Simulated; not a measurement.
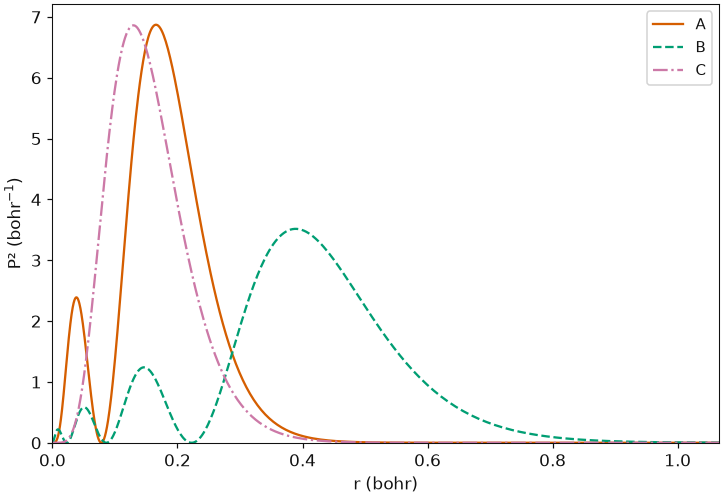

The polonium ion Po²²⁺ in the configuration [Kr] 4d10 4f14 5s2. Level of theory: non-relativistic Kohn-Sham, LDA (Slater exchange, Perdew-Wang correlation), spin-unpolarised, spherical densities, point nucleus. Computed with the in-house radial solver.

The plot shows the radial probability densities P² of 3p, 3d and 4s.

### Which curve belongs to which orbital?

A is 3p; B is 4s; C is 3d. 3d: outer maximum at 0.130 bohr, ⟨r⟩ = 0.157 bohr, 0 nodes, eigenvalue −3228 eV; 3p: outer maximum at 0.166 bohr, ⟨r⟩ = 0.180 bohr, 1 node, eigenvalue −3678 eV; 4s: outer maximum at 0.389 bohr, ⟨r⟩ = 0.410 bohr, 3 nodes, eigenvalue −1283 eV.

The run behind this took 0.09 s on one thread (processor not recorded).
